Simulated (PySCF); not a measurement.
## Electronic structure of C₂H₄O₃S in real space

Input file:

```
{"job": {"kind": "nmr", "xc": "PBE0", "basis": "pcSseg-2"}, "charge": 0, "multiplicity": 1}
C      1.512482     0.627119    -0.312617
C      0.604698     0.187237     0.540360
S     -0.743369    -0.784619    -0.005456
O     -0.730464    -0.861304    -1.432180
O     -0.810652    -1.942657     0.815201
O     -1.987290     0.114759     0.422807
H      1.421086     0.422621    -1.373104
H      2.370231     1.192467     0.031652
H      0.637199     0.337139     1.613215
H     -2.221605     0.685369    -0.321606
```

Command:

```sh
OMP_NUM_THREADS=2 python probes_run.py task.json out
```

Geometry: PBE0-D3(BJ)/def2-TZVP.

These are results of PySCF 2.14.0, PBE0/pcSseg-2, SCF density, gas phase, non-relativistic, not measurements.

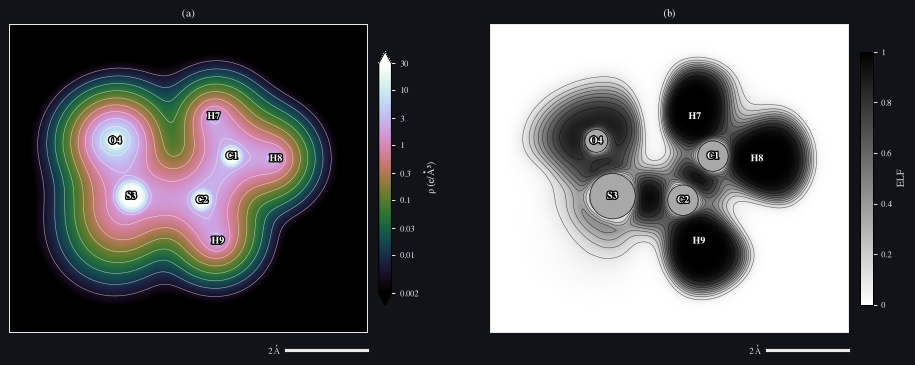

Figure 1. (a) total electron density; (b) electron localisation function on the plane of atoms C2, C1 and H8. Grey discs cover the atomic cores in the ELF map.

**Describe what can be read from this map.**

The section cuts through C, S, O and H sites.
C–C (1.32 Å): ρ at the midpoint is about 2.4 e/Å³; the ELF peaks at about 0.90 between the atoms (a multiple bond).
S–O (1.43 Å): ρ is about 2.5 e/Å³ halfway; the ELF peaks at about 0.80 between the atoms (a short, strongly polar bond).
C–S (1.75 Å): ρ at the midpoint is about 1.5 e/Å³; the ELF peaks at about 0.95 between the atoms; a covalent bond.
C–H (1.08 Å): ρ at the midpoint is about 2.1 e/Å³; the ELF climbs to about 1 towards the hydrogen, as it does in any bond to H (a covalent bond by its length).
The ELF also peaks beside O4, away from the bonds: lone-pair regions.

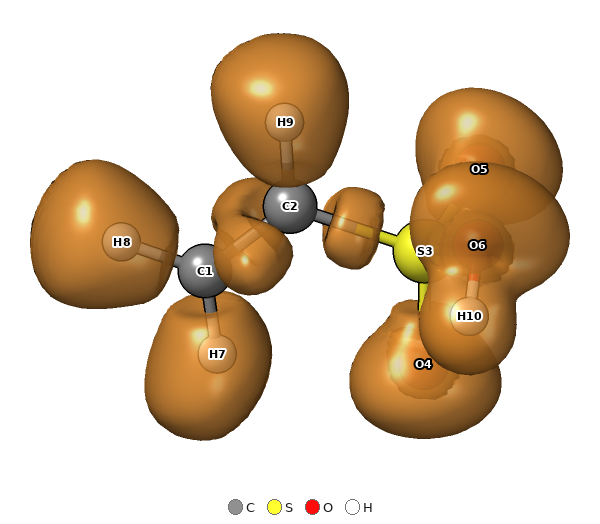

Figure 2. Isosurface of the electron localisation function at 0.75 (orange), seen at a tilt. Core shells and regions of very low density are left out.

**Identify the bonds, lone pairs and shells in this picture.**

The surface consists of one region between bonded C–C atoms (shared pairs), one region between bonded C–S atoms (shared pairs), three regions around hydrogen nuclei, two regions on O in which the atom's valence shell and bonds are merged and one joined region spread over several atoms (H, O), in which their bonds and any lone pairs are merged. Along the contacts the grid gives the following. S–O (1.42 Å): the ELF peaks at about 0.80 between the atoms (a polar covalent bond).

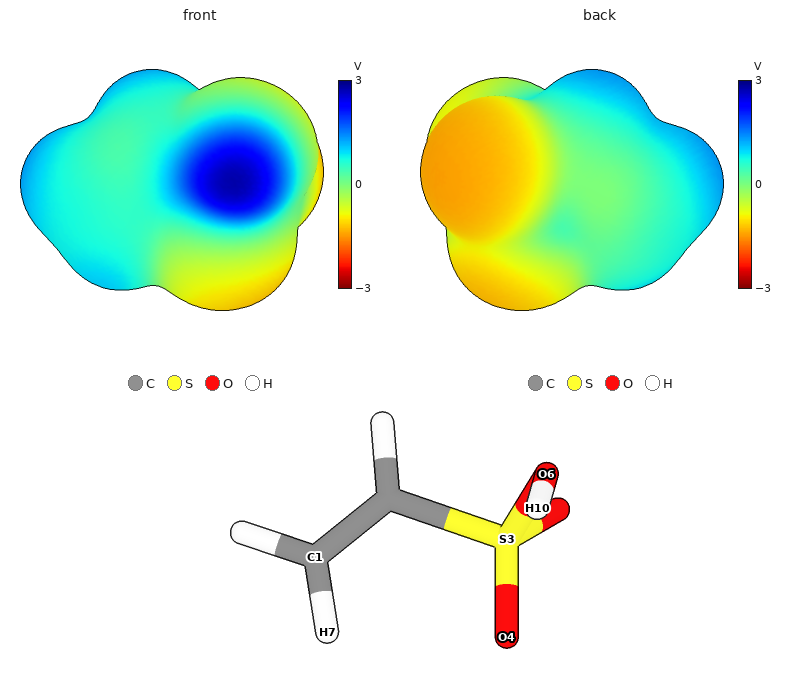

Figure 3. The electrostatic potential painted on the density surface at 0.001 e/bohr³, seen from the front and from behind; the colour scale runs from red (negative) to blue (positive). The bare structure is drawn below in the same view.

**Where is the surface potential most negative and most positive?**

The most negative region (about −1.4 V) lies over O5, the most positive (about +2.7 V) over H10. O5 is a likely acceptor of a hydrogen bond.

Time and hardware: the PBE0/pcSseg-2 NMR shielding run behind this (10 atoms in its input) took 62 s on 2 threads of Intel Xeon at 2.5 GHz, with a peak memory of 2.2 GiB. The host was shared, so the time is rough.
